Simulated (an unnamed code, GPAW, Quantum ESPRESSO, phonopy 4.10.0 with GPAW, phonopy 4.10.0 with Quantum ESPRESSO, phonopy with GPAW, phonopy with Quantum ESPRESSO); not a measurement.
## LiGeBr3 (Pm-3m): what a setting does to phonons from forces

Wanted: convergence of finite-displacement phonons of LiGeBr3 (Pm-3m).

Method: DFT PBE, plane waves, GBRV ultrasoft pseudopotentials (first level), in Quantum ESPRESSO 7.5.

The structure was built from a prototype and need not be the compound's stable phase.

### Step 1. Set-up

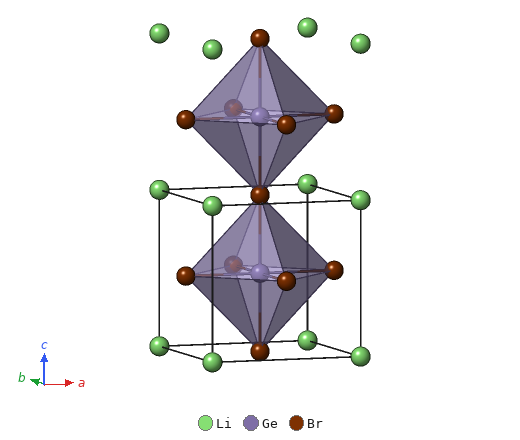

The starting structure, seen slightly off an axis (lithium green, germanium purple, bromine brown). 1×1×2 cells are drawn. Some periodic images of atoms are drawn too.

### Step 2. A first look

A cheap run with smearing and empty bands tells whether the crystal has a gap, which sets the smearing width and the k meshes later on.

This step: DFT PBE, scalar-relativistic, plane waves, PAW; PAW set soft_1 (unnamed code).

Contents of input.yaml:

```yaml
crystal:
  lattice:
    - [5.6056, 0.0, 0.0]
    - [0.0, 5.6056, 0.0]
    - [0.0, 0.0, 5.6056]
  atoms:
    - { symbol: Li, position: [0.0, 0.0, 0.0] }
    - { symbol: Ge, position: [0.5, 0.5, 0.5] }
    - { symbol: Br, position: [0.5, 0.5, 0.0] }
    - { symbol: Br, position: [0.5, 0.0, 0.5] }
    - { symbol: Br, position: [0.0, 0.5, 0.5] }
kpoints:
  mp_grid: { grid: [4, 4, 4] }
hamiltonian:
  xc: pbe
  pseudopotentials: { kind: paw, paw: { folder: soft_1 } }
scf:
  occupations: { method: gaussian, width: 0.1 }
output:
  forces: true
  stress: true
  eigenvalues: true
```

On the command line:

```
$ dft run input.yaml --threads 4 --pin off --max-ram 9216MiB --backend cpu --events-out ev --progress --plain --runs-dir out
```

Numbers of over 12 decimals in the logs are rounded to 6 here.

The log of the run:

```text
Engine: dft, aarch64-unknown-linux-gnu
Pseudopotentials: kind: paw
Pseudopotential: Li, paw, valence charge 3, recommended cutoff 420 eV (normal), soft_1/Li.paw
Pseudopotential: Ge, paw, valence charge 14, recommended cutoff 420 eV (normal), soft_1/Ge.paw
Pseudopotential: Br, paw, valence charge 7, recommended cutoff 420 eV (normal), soft_1/Br.paw
Functional definition: PBE
  parameter kappa = 0.804
  parameter beta = 0.066725
  exchange = pbe_x(kappa = kappa, mu = beta*pi^2/3)
  correlation = pbe_c(beta = beta)
Crystal: 5 atoms, lattice volume = 176.143 Å³
Basis set: ecut = 420 eV, 3407 PW (Γ), exchange–correlation on 80×80×80 points (8 copies of the dense FFT grid, shifted against one another)
Bands: 24, of which v1, the nominal top of the filled ones, is band 19 counted from 1 (18 counted from 0)
Symmetry: 48 space group operations
Space group: Pm-3m (ITA 221), of the structure as read, at distance tolerance 5.6e-5 Å
[...]
--- Forces (eV/Å), atoms counted from 1 ---
  atom   1  Li    -0.00000000    -0.00000000    -0.00000000
  atom   2  Ge    -0.00000000     0.00000000     0.00000000
  atom   3  Br     0.00000000     0.00000000    -0.00000000
  atom   4  Br     0.00000000     0.00000000    -0.00000000
  atom   5  Br     0.00000000     0.00000000     0.00000000
  max |Σ_I F_I| component: 4.55e-30 eV/Å
--- Stress (GPa, compression-positive) ---
       -1.092908       0.000000       0.000000
       -0.000000      -1.092908      -0.000000
        0.000000      -0.000000      -1.092908
  P = ⅓ Tr σ = -1.0929 GPa (-10.929 kbar)
--- Band table (eV; the first three rows and the last of 10) ---
  k-point 0: bands = [... 15 lower, 0.1795, 0.2375, 0.2375, 0.2375, 3.9212, 7.6363, 7.6363, 7.6363, ... 1 higher]
  k-point 1: bands = [... 15 lower, 0.1089, 0.2243, 0.2243, 0.2370, 4.4277, 5.8229, 6.8156, 7.2928, ... 1 higher]
  k-point 2: bands = [... 15 lower, 0.0414, 0.2340, 0.2340, 0.7913, 3.9840, 5.4152, 5.7167, 7.2782, ... 1 higher]
  k-point 9: bands = [... 15 lower, 0.7723, 0.7723, 0.7723, 2.4190, 3.1771, 3.1771, 3.1771, 4.6499, ... 1 higher]
[key lines of the parts left out:]
SCF converged after 9 iterations
Free energy (F): -12852.676702 eV
Fermi energy:    2.790993 eV
```

Run time: 0.83 s. Hardware: 4 threads of Arm Neoverse V2, shared host; peak memory 0.43 GiB; 2.9 s of CPU time.

Numbers from this step:

* pressure: -1.093 GPa
* volume per atom: 35.23 Å³
* gap on the k-mesh: 0.7581 eV

A gap of 0.76 eV opens on this mesh, so the crystal is taken as an insulator; the start stands at -1.1 GPa.

### Step 3. The level's own cell, Quantum ESPRESSO PBE

A level has its own equilibrium cell, which is sought here; levels that aren't relaxed below take the first one's cell. Plane waves with GBRV ultrasoft potentials: the basis doesn't move with the atoms and converges with the cutoff.

This step: DFT PBE, plane waves, GBRV ultrasoft pseudopotentials (Quantum ESPRESSO 7.5).

Contents of relax.py:

```python
import os
import numpy as np
from ase.io import read, write
from ase.calculators.espresso import Espresso, EspressoProfile
from ase.constraints import FixSymmetry
from ase.optimize import BFGS
from ase.filters import FrechetCellFilter

def calculator(label):
    return Espresso(profile=EspressoProfile(command='mpirun -n 4 pw.x -nk 4', pseudo_dir=os.path.abspath('pseudo')), directory=label,
                    pseudopotentials={'Li': 'Li.upf', 'Ge': 'Ge.upf', 'Br': 'Br.upf'}, kpts=(4, 4, 4),
                    input_data=dict(ecutwfc=61.0, ecutrho=366.0, occupations='smearing', smearing='gaussian', degauss=0.002, conv_thr=1e-10,
                                    mixing_beta=0.7, electron_maxstep=200, tprnfor=True, tstress=True))

atoms = read('POSCAR')
atoms.set_constraint(FixSymmetry(atoms, symprec=1e-3))
atoms.calc = calculator('relax')
opt = BFGS(FrechetCellFilter(atoms), trajectory='relax.traj')
if not opt.run(fmax=0.002, steps=80):
    raise RuntimeError('relaxation not converged')
print('cell', atoms.cell.cellpar().round(4), 'volume per atom', round(atoms.get_volume() / len(atoms), 4))
```

Contents of POSCAR:

```
Li Ge Br
 1.0000000000000000
     5.6055999999999999    0.0000000000000000    0.0000000000000000
     0.0000000000000000    5.6055999999999999    0.0000000000000000
     0.0000000000000000    0.0000000000000000    5.6055999999999999
 Li  Ge  Br 
   1   1   3
Direct
  0.0000000000000000  0.0000000000000000  0.0000000000000000
  0.4999999999999999  0.4999999999999999  0.4999999999999999
  0.4999999999999999  0.4999999999999999  0.0000000000000000
  0.4999999999999999  0.0000000000000000  0.4999999999999999
  0.0000000000000000  0.4999999999999999  0.4999999999999999
```

On the command line:

```
$ python relax.py
```

The log of the run:

```text
[clock times left out]
Step          Energy          fmax
BFGS:    0    -5019.340931        0.242138
BFGS:    1    -5019.343349        0.233437
BFGS:    2    -5019.373079        0.019448
BFGS:    3    -5019.373319        0.001165
cell [ 5.5066  5.5066  5.5066 90.     90.     90.    ] volume per atom 33.3942
```

Step by step:

| step | energy less that of the first step (eV) | volume (Å³) |
| --- | --- | --- |
| 1 | 0.0000 | 176.14 |
| 2 | -0.0024 | 175.78 |
| 3 | -0.0321 | 166.26 |
| 4 | -0.0324 | 166.97 |

```csv
"conventional cell, symmetrised",before,after,change
a (Å),5.606,5.507,-1.8 %
b (Å),5.606,5.507,-1.8 %
c (Å),5.606,5.507,-1.8 %
volume (Å³/atom),35.23,33.39,-5.2 %
```

Final coordinates:

```
CELL_PARAMETERS angstrom
5.50656 0.00000 0.00000
0.00000 5.50656 0.00000
0.00000 0.00000 5.50656
ATOMIC_POSITIONS crystal
Li 0.00000 0.00000 0.00000
Ge 0.50000 0.50000 0.50000
Br 0.50000 0.50000 0.00000
Br 0.50000 0.00000 0.50000
Br 0.00000 0.50000 0.50000
```

Numbers from this step:

| Item | Value |
| --- | --- |
| volume per atom | 33.39 Å³ |

The cutoff is raised for this step, since the stress converges more slowly than the forces and a low one would shrink the cell.

### Step 4. Forces on displaced atoms, Quantum ESPRESSO PBE (own cell)

At the zone centre all cells move alike, so single atoms of the unit cell are moved, by 0.02 Å along the few directions that symmetry leaves unlike. A plane-wave run of another program serves as the yardstick of the series.

Contents of forces.py:

```python
import os
import numpy as np
from ase.io import read, write
from ase.calculators.espresso import Espresso, EspressoProfile
from glob import glob

def calculator(label):
    return Espresso(profile=EspressoProfile(command='mpirun -n 4 pw.x -nk 4', pseudo_dir=os.path.abspath('pseudo')), directory=label,
                    pseudopotentials={'Li': 'Li.upf', 'Ge': 'Ge.upf', 'Br': 'Br.upf'}, kpts=(4, 4, 4),
                    input_data=dict(ecutwfc=45.0, ecutrho=270.0, occupations='smearing', smearing='gaussian', degauss=0.002, conv_thr=1e-10,
                                    mixing_beta=0.7, electron_maxstep=200, tprnfor=True, tstress=False))

forces = []
for name in sorted(glob('POSCAR-*')):
    atoms = read(name, format='vasp')
    atoms.calc = calculator(name.replace('POSCAR', 'disp'))
    forces.append(atoms.get_forces())
    print(name, 'energy', round(atoms.get_potential_energy(), 6), 'eV  largest force', round(float(abs(forces[-1]).max()), 5), 'eV/A', flush=True)
np.save('forces.npy', np.array(forces))
```

Contents of POSCAR:

```
Li Ge Br
 1.0000000000000000
     5.5065614000000025    0.0000000000000000    0.0000000000000000
     0.0000000000000000    5.5065614000000025    0.0000000000000000
     0.0000000000000000    0.0000000000000000    5.5065614000000025
 Li  Ge  Br 
   1   1   3
Direct
  0.0000000000000000  0.0000000000000000  0.0000000000000000
  0.5000000000000000  0.5000000000000000  0.5000000000000000
  0.5000000000000000  0.5000000000000000  0.0000000000000000
  0.5000000000000000  0.0000000000000000  0.5000000000000000
  0.0000000000000000  0.5000000000000000  0.5000000000000000
```

Contents of displace.py:

```python
import phonopy
from phonopy.interface.calculator import read_crystal_structure, write_supercells_with_displacements

cell, info = read_crystal_structure('POSCAR', interface_mode='vasp')
ph = phonopy.Phonopy(cell, supercell_matrix=[1, 1, 1], primitive_matrix='P')
ph.generate_displacements(distance=0.02)
write_supercells_with_displacements('vasp', ph.supercell, ph.supercells_with_displacements)
ph.save('phonopy_disp.yaml')
print(len(ph.supercells_with_displacements), 'displaced supercells of', len(ph.supercell), 'atoms')
```

On the command line:

```
$ python displace.py
$ python forces.py
```

The log of the run:

```text
POSCAR-001 energy -5019.367516 eV  largest force 0.01398 eV/A
POSCAR-002 energy -5019.367599 eV  largest force 0.02356 eV/A
POSCAR-003 energy -5019.367441 eV  largest force 0.01654 eV/A
```

The largest force components lie between 0.014 and 0.024 eV/Å. The forces are taken at 45 Ry, well under the cutoff of the relaxation, so they carry a larger basis error.

### Step 5. Force constants by phonopy, Quantum ESPRESSO PBE (own cell)

Forces over shifts give the constants, symmetry fills in the rest, and the drift of the forces is removed so that the acoustic modes vanish at Γ.

Contents of phonons.py:

```python
import numpy as np
import phonopy

ph = phonopy.load('phonopy_disp.yaml', produce_fc=False, is_nac=False)
f = np.load('forces.npy')
ph.forces = f - f.mean(axis=1, keepdims=True)
ph.produce_force_constants()
ph.symmetrize_force_constants()
ph.run_qpoints([[0, 0, 0]])
print('THz', np.round(ph.qpoints.frequencies[0], 3))
ph.set_irreps([0, 0, 0], degeneracy_tolerance=0.05)
ph.show_irreps()
```

On the command line:

```
$ python phonons.py
```

The log of the run:

```text
THz [-5.103 -5.103 -5.103 -2.567 -2.567 -2.567 -0.897 -0.897 -0.897 -0.
  0.     0.     1.609  1.609  1.609]

-------------------------------
  Irreducible representations
-------------------------------
q-point: [0. 0. 0.]
Point group: m-3m
Point group at q-point: m-3m

Original rotation matrices:

     1         2         3         4         5         6
 --------  --------  --------  --------  --------  --------
  1  0  0  -1  0  0   0 -1  0   0  1  0  -1  0  0   1  0  0
  0  1  0   0 -1  0   1  0  0  -1  0  0   0 -1  0   0  1  0
  0  0  1   0  0 -1   0  0  1   0  0 -1   0  0  1   0  0 -1

     7         8         9        10        11        12
 --------  --------  --------  --------  --------  --------
  0  1  0   0 -1  0   1  0  0  -1  0  0   0 -1  0   0  1  0
 -1  0  0   1  0  0   0 -1  0   0  1  0  -1  0  0   1  0  0
  0  0  1   0  0 -1   0  0 -1   0  0  1   0  0 -1   0  0  1

    13        14        15        16        17        18
 --------  --------  --------  --------  --------  --------
 -1  0  0   1  0  0   0  1  0   0 -1  0   0  0  1   0  0 -1
  0  1  0   0 -1  0   1  0  0  -1  0  0   1  0  0  -1  0  0
  0  0 -1   0  0  1   0  0 -1   0  0  1   0  1  0   0 -1  0

    19        20        21        22        23        24
 --------  --------  --------  --------  --------  --------
  0  0  1   0  0 -1   0  0  1   0  0 -1   0  0  1   0  0 -1
  0 -1  0   0  1  0  -1  0  0   1  0  0   0  1  0   0 -1  0
  1  0  0  -1  0  0   0 -1  0   0  1  0  -1  0  0   1  0  0

    25        26        27        28        29        30
 --------  --------  --------  --------  --------  --------
  0  0 -1   0  0  1   0  0 -1   0  0  1   0  0 -1   0  0  1
  1  0  0  -1  0  0   0 -1  0   0  1  0  -1  0  0   1  0  0
  0 -1  0   0  1  0  -1  0  0   1  0  0   0  1  0   0 -1  0

    31        32        33        34        35        36
 --------  --------  --------  --------  --------  --------
  0  0 -1   0  0  1   0  1  0   0 -1  0   1  0  0  -1  0  0
[...]
37        38        39        40        41        42
 --------  --------  --------  --------  --------  --------
[...]
43        44        45        46        47        48
 --------  --------  --------  --------  --------  --------
[...]
Transformation matrix:

 1.000  0.000  0.000
 0.000  1.000  0.000
 0.000  0.000  1.000

Rotation matrices after transformation matrix:

     E         i        C4        S4       C4^2       sgh
 --------  --------  --------  --------  --------  --------
[...]
C4        S4       C4^2       sgh       C2        sgd
 --------  --------  --------  --------  --------  --------
[...]
C4^2       sgh       C2        sgd       C3        S6
 --------  --------  --------  --------  --------  --------
[...]
C2        sgd       C3        S6        C4        S4
 --------  --------  --------  --------  --------  --------
[...]
C3        S6        C2        sgd       C3        S6
 --------  --------  --------  --------  --------  --------
[...]
C4        S4        C3        S6        C4        S4
 --------  --------  --------  --------  --------  --------
[...]
0  1  0   0 -1  0   0  0  1   0  0 -1   0  0  1   0  0 -1
  1  0  0  -1  0  0   1  0  0  -1  0  0   0 -1  0   0  1  0

    C3        S6        C2        sgd       C3        S6
 --------  --------  --------  --------  --------  --------
  0 -1  0   0  1  0  -1  0  0   1  0  0   0 -1  0   0  1  0
  0  0  1   0  0 -1   0  0  1   0  0 -1   0  0 -1   0  0  1
 -1  0  0   1  0  0   0  1  0   0 -1  0   1  0  0  -1  0  0

    C2        sgd       C3        S6        C4        S4
 --------  --------  --------  --------  --------  --------
 -1  0  0   1  0  0   0  1  0   0 -1  0   1  0  0  -1  0  0
  0  0 -1   0  0  1   0  0 -1   0  0  1   0  0 -1   0  0  1
  0 -1  0   0  1  0  -1  0  0   1  0  0   0  1  0   0 -1  0

Character table:

  1 (  -5.103): T1u
    ( 3,   0.0) ( 3, 180.0) ( 1,   0.0) ( 1, 180.0) ( 1, 180.0) ( 1,   0.0)
    ( 1,   0.0) ( 1, 180.0) ( 1, 180.0) ( 1,   0.0) ( 1, 180.0) ( 1,   0.0)
    ( 1, 180.0) ( 1,   0.0) ( 1, 180.0) ( 1,   0.0) ( 0,   0.0) ( 0,   0.0)
    ( 1, 180.0) ( 1,   0.0) ( 0,   0.0) ( 0,   0.0) ( 1,   0.0) ( 1, 180.0)
    ( 0,   0.0) ( 0,   0.0) ( 1, 180.0) ( 1,   0.0) ( 0,   0.0) ( 0,   0.0)
    ( 1,   0.0) ( 1, 180.0) ( 0,   0.0) ( 0,   0.0) ( 1,   0.0) ( 1, 180.0)
    ( 0,   0.0) ( 0,   0.0) ( 1, 180.0) ( 1,   0.0) ( 0,   0.0) ( 0,   0.0)
    ( 1, 180.0) ( 1,   0.0) ( 0,   0.0) ( 0,   0.0) ( 1,   0.0) ( 1, 180.0)

  4 (  -2.567): T1u
    ( 3,   0.0) ( 3, 180.0) ( 1,   0.0) ( 1, 180.0) ( 1, 180.0) ( 1,   0.0)
    ( 1,   0.0) ( 1, 180.0) ( 1, 180.0) ( 1,   0.0) ( 1, 180.0) ( 1,   0.0)
    ( 1, 180.0) ( 1,   0.0) ( 1, 180.0) ( 1,   0.0) ( 0,   0.0) ( 0,   0.0)
    ( 1, 180.0) ( 1,   0.0) ( 0,   0.0) ( 0,   0.0) ( 1,   0.0) ( 1, 180.0)
    ( 0,   0.0) ( 0,   0.0) ( 1, 180.0) ( 1,   0.0) ( 0,   0.0) ( 0,   0.0)
    ( 1,   0.0) ( 1, 180.0) ( 0,   0.0) ( 0,   0.0) ( 1,   0.0) ( 1, 180.0)
    ( 0,   0.0) ( 0,   0.0) ( 1, 180.0) ( 1,   0.0) ( 0,   0.0) ( 0,   0.0)
    ( 1, 180.0) ( 1,   0.0) ( 0,   0.0) ( 0,   0.0) ( 1,   0.0) ( 1, 180.0)

  7 (  -0.897): T2u
[...]
10 (  -0.000): T1u
[...]
13 (   1.609): T1u
    ( 3,   0.0) ( 3, 180.0) ( 1,   0.0) ( 1, 180.0) ( 1, 180.0) ( 1,   0.0)
    ( 1,   0.0) ( 1, 180.0) ( 1, 180.0) ( 1,   0.0) ( 1, 180.0) ( 1,   0.0)
    ( 1, 180.0) ( 1,   0.0) ( 1, 180.0) ( 1,   0.0) ( 0,   0.0) ( 0,   0.0)
    ( 1, 180.0) ( 1,   0.0) ( 0,   0.0) ( 0,   0.0) ( 1,   0.0) ( 1, 180.0)
    ( 0,   0.0) ( 0,   0.0) ( 1, 180.0) ( 1,   0.0) ( 0,   0.0) ( 0,   0.0)
    ( 1,   0.0) ( 1, 180.0) ( 0,   0.0) ( 0,   0.0) ( 1,   0.0) ( 1, 180.0)
    ( 0,   0.0) ( 0,   0.0) ( 1, 180.0) ( 1,   0.0) ( 0,   0.0) ( 0,   0.0)
    ( 1, 180.0) ( 1,   0.0) ( 0,   0.0) ( 0,   0.0) ( 1,   0.0) ( 1, 180.0)
```

Numbers from this step:

| Property | Result |
| --- | --- |
| highest optical zone-centre mode (no LO-TO term) | 53.65 cm⁻¹ |
| lowest optical zone-centre mode | -170.2 cm⁻¹ |

No LO-TO term; unit eigenvectors of the mass-weighted matrix. The modes at Γ (shares of kinetic energy by element, %) (negative means imaginary):

```csv
mode,frequency (cm⁻¹),symmetry,Li %,Ge %,Br %
1,-170.2,T1u,95,0,5
2,-170.2,T1u,95,0,5
3,-170.2,T1u,95,0,5
4,-85.6,T1u,0,62,37
5,-85.6,T1u,0,62,37
6,-85.6,T1u,0,62,37
7,-29.9,T2u,0,0,100
8,-29.9,T2u,0,0,100
9,-29.9,T2u,0,0,100
10,0.0,T1u,2,23,75
11,0.0,T1u,2,23,75
12,0.0,T1u,2,23,75
13,53.6,T1u,3,15,82
14,53.6,T1u,3,15,82
15,53.6,T1u,3,15,82
```

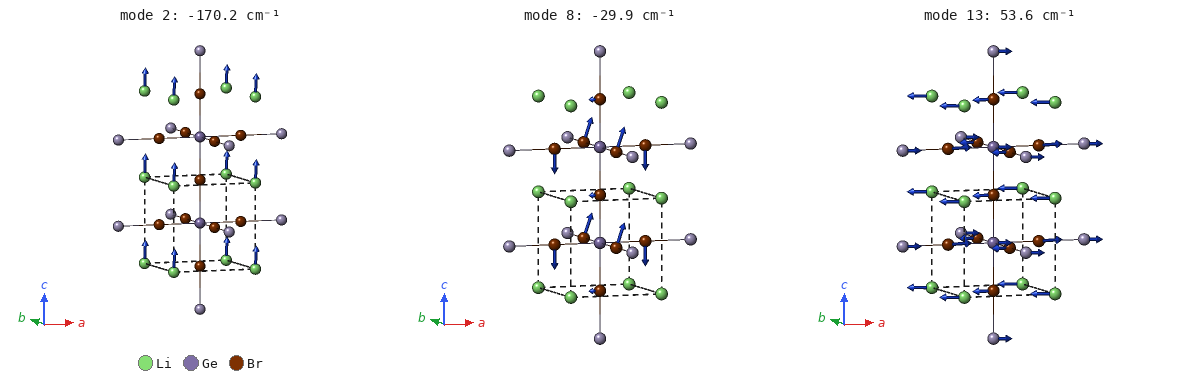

Displacement patterns of modes 2, 8 and 13 at Γ; arrows are exaggerated. 1×1×2 cells are drawn. Some periodic images of atoms are drawn too.

The lowest optical mode at Γ is imaginary, 170i cm⁻¹.

### Step 6. Displaced cells, shift 0.02 Å

A small shift can drown in the noise of the forces and a large one picks up anharmonic terms, so the shift is scanned. Plane waves don't move with the atoms and converge with the cutoff; the PAW setups add fixed atomic parts.

This step: DFT PBE, scalar-relativistic, plane waves, GPAW PAW setups (GPAW 26.7.0).

Contents of forces.py:

```python
import os
import numpy as np
from ase.io import read, write
from gpaw import GPAW, PW, FermiDirac
from glob import glob
from ase.parallel import parprint, world

def calculator(label):
    return GPAW(mode=PW(650), xc='PBE', kpts={'size': (4, 4, 4), 'gamma': True}, occupations=FermiDirac(0.01),
                convergence={'forces': 1e-4, 'density': 1e-7}, maxiter=200, txt=label + '.txt')

forces = []
for name in sorted(glob('POSCAR-*')):
    atoms = read(name, format='vasp')
    atoms.calc = calculator(name.replace('POSCAR', 'disp'))
    forces.append(atoms.get_forces())
    parprint(name, 'energy', round(atoms.get_potential_energy(), 6), 'eV  largest force', round(float(abs(forces[-1]).max()), 5), 'eV/A', flush=True)
if world.rank == 0:
    np.save('forces.npy', np.array(forces))
```

POSCAR is that of step 4.

displace.py is that of step 4.

On the command line:

```
$ python displace.py
$ mpirun -n 4 gpaw python forces.py
```

The log of the run:

```text
POSCAR-001 energy -14.738368 eV  largest force 0.01379 eV/A
POSCAR-002 energy -14.738449 eV  largest force 0.02324 eV/A
POSCAR-003 energy -14.738292 eV  largest force 0.01653 eV/A
```

The largest force components lie between 0.014 and 0.023 eV/Å.

### Step 7. From forces to phonons, shift 0.02 Å

phonons.py is that of step 5.

On the command line:

```
$ python phonons.py
```

The log of the run:

```text
THz [-5.072 -5.072 -5.072 -2.544 -2.544 -2.544 -0.89  -0.89  -0.89   0.
  0.     0.     1.64   1.64   1.64 ]

-------------------------------
  Irreducible representations
-------------------------------
q-point: [0. 0. 0.]
Point group: m-3m
Point group at q-point: m-3m

Original rotation matrices:

     1         2         3         4         5         6
 --------  --------  --------  --------  --------  --------
  1  0  0  -1  0  0   0 -1  0   0  1  0  -1  0  0   1  0  0
  0  1  0   0 -1  0   1  0  0  -1  0  0   0 -1  0   0  1  0
  0  0  1   0  0 -1   0  0  1   0  0 -1   0  0  1   0  0 -1

     7         8         9        10        11        12
 --------  --------  --------  --------  --------  --------
[...]
13        14        15        16        17        18
 --------  --------  --------  --------  --------  --------
[...]
37        38        39        40        41        42
[...]
43        44        45        46        47        48
[...]
Transformation matrix:

 1.000  0.000  0.000
 0.000  1.000  0.000
[...]
C2        sgd       C3        S6        C4        S4
[...]
C3        S6        C2        sgd       C3        S6
[...]
C4        S4        C3        S6        C4        S4
[...]
C3        S6        C2        sgd       C3        S6
 --------  --------  --------  --------  --------  --------
[...]
C2        sgd       C3        S6        C4        S4
 --------  --------  --------  --------  --------  --------
[...]
0  0 -1   0  0  1   0  0 -1   0  0  1   0  0 -1   0  0  1
  0 -1  0   0  1  0  -1  0  0   1  0  0   0  1  0   0 -1  0

Character table:

  1 (  -5.072): T1u
    ( 3,   0.0) ( 3, 180.0) ( 1,   0.0) ( 1, 180.0) ( 1, 180.0) ( 1,   0.0)
    ( 1,   0.0) ( 1, 180.0) ( 1, 180.0) ( 1,   0.0) ( 1, 180.0) ( 1,   0.0)
    ( 1, 180.0) ( 1,   0.0) ( 1, 180.0) ( 1,   0.0) ( 0,   0.0) ( 0,   0.0)
[...]
4 (  -2.544): T1u
[...]
7 (  -0.890): T2u
[...]
10 (  -0.000): T1u
[...]
13 (   1.640): T1u
[...]
( 0,   0.0) ( 0,   0.0) ( 1, 180.0) ( 1,   0.0) ( 0,   0.0) ( 0,   0.0)
    ( 1, 180.0) ( 1,   0.0) ( 0,   0.0) ( 0,   0.0) ( 1,   0.0) ( 1, 180.0)
```

The highest optical mode goes from 53.6 cm⁻¹ in the first run to 54.7 cm⁻¹ in the same cell.

(Continued in part 2 of 3.)

[Host names and launcher messages were left out of these logs when they were recorded.]

[Logs are printed without paths, hosts, clocks, repeated set-up lines and the standing remarks that a program may print on its own settings, such as how far it seeks lower states.]

[Hosts, paths, dates, database ids (printed as entryN), source tags and the programs' standing remarks are cut or masked in the printed files.]
